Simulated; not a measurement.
# Transmission over the surface Brillouin zone: Pt(111) / 3 x (3 Ag(111), 3 Pt(111)) / Pt(111)

Electrons pass Pt(111) / 3 x (3 Ag(111), 3 Pt(111)) / Pt(111) along the stacking direction (PBE). Each point is one wave vector in the plane, which is kept on the way through; one spin is counted, at 0.01 eV from the Fermi level. The mesh has 30 × 30 points. All parts share one lattice in the plane, so those that would have another are stretched or squeezed there. The atoms stand where they were built, without relaxation. Spin–orbit coupling is left out.

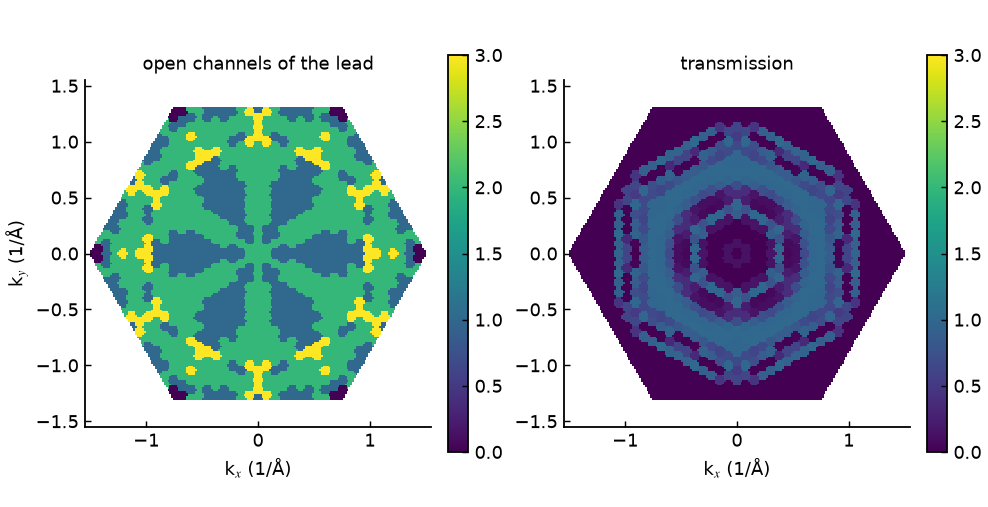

Averaged over the zone the lead offers 1.73 channels a cell and 0.42 passes, 25 %.

Values given without a source come from calculations.

Cost of the run (SCF and transmission, PBE, Ag3Pt5, 24 atoms, k-mesh 15×15×1, cutoff 420 eV): 6.6 min of wall time on 4 threads of Arm Neoverse V1, shared host.
